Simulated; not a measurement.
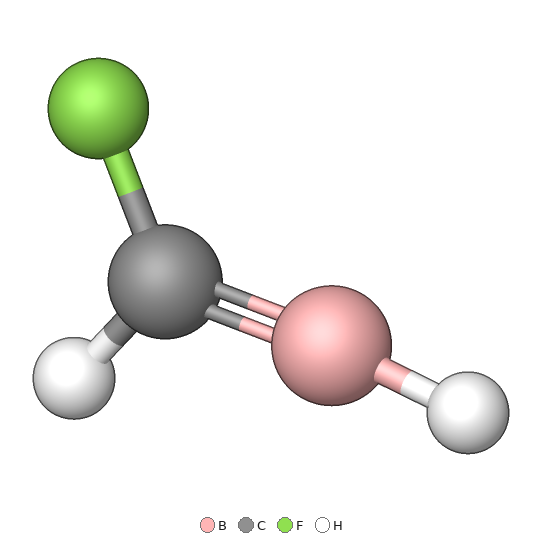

The geometry was computed by an optimisation with PBE0-D4/def2-TZVP. No frequency run is at hand to confirm it as a minimum. Level of theory: RKS PBE0-D4/def2-TZVPP.

Estimate the HOMO–LUMO gap.

Answer. 4.23 eV.

What is the HOMO energy (Kohn–Sham orbital)?

Answer. −6.62 eV.

Time and hardware: the PBE0-D4/def2-TZVPP run behind this (5 atoms in its input) took 1 s (wall time) on 2 threads of Arm Neoverse V1. The host was shared, so the time is rough. The program was a development build.
